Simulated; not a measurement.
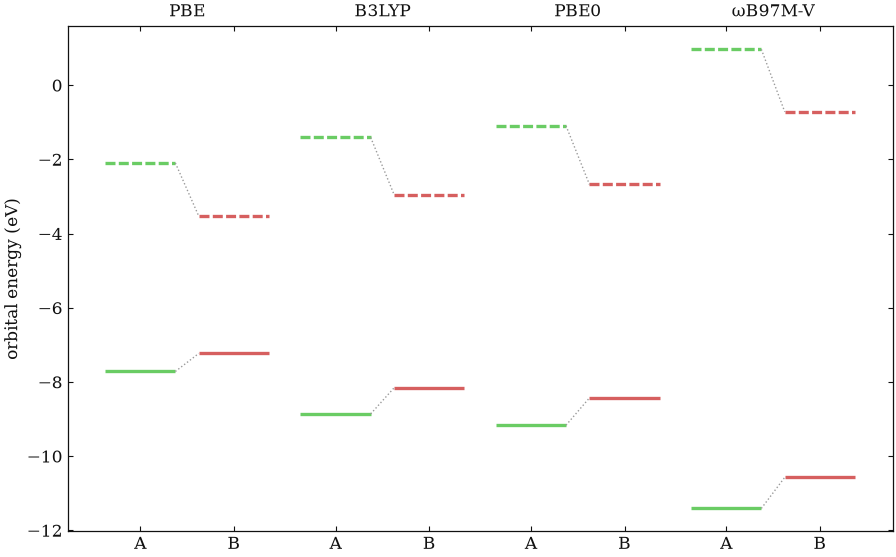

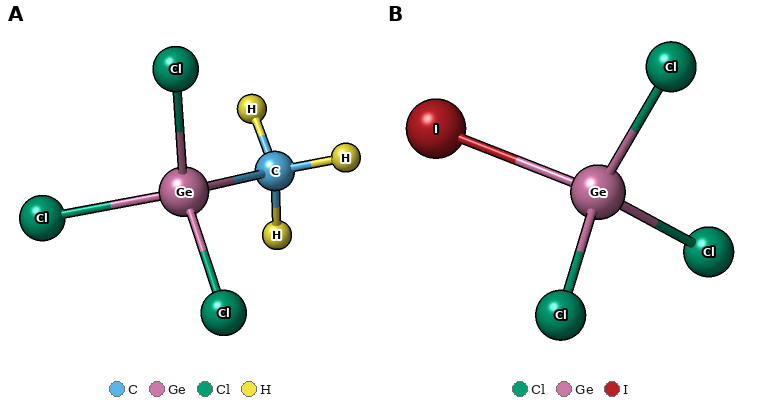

One change: A, CH₃Cl₃Ge (SMILES [CH3][Ge]([Cl])([Cl])[Cl]), becomes B, GeICl₃ (SMILES [Cl][Ge]([Cl])([Cl])[I]). CH₃ on Ge is replaced by I. HOMO (solid) and LUMO (dashed) computed in def2-TZVPP at PBE0-D4/def2-TZVP geometries, both minima by their frequencies, gas phase. Empty levels above zero depend strongly on the basis.

> What does the change do to HOMO and LUMO?

PBE: the HOMO rises by 0.49 eV, the LUMO falls by 1.44 eV, and the separation goes from 5.62 to 3.70 eV. B3LYP: the HOMO rises by 0.70 eV, the LUMO falls by 1.55 eV, and the separation goes from 7.45 to 5.20 eV. PBE0: the HOMO rises by 0.74 eV, the LUMO falls by 1.58 eV, and the separation goes from 8.07 to 5.75 eV. ωB97M-V: the HOMO rises by 0.84 eV, the LUMO falls by 1.69 eV, and the separation goes from 12.38 to 9.85 eV.

> Do the functionals agree on the effect?

They agree on the direction for both levels; the HOMO shift lies between 0.49 and 0.84 eV and the LUMO shift between −1.69 and −1.44 eV, while the separations themselves differ by up to 6.8 eV between functionals.

Note: core potentials past krypton; spin-orbit coupling is left out, and with I it can shift these values.
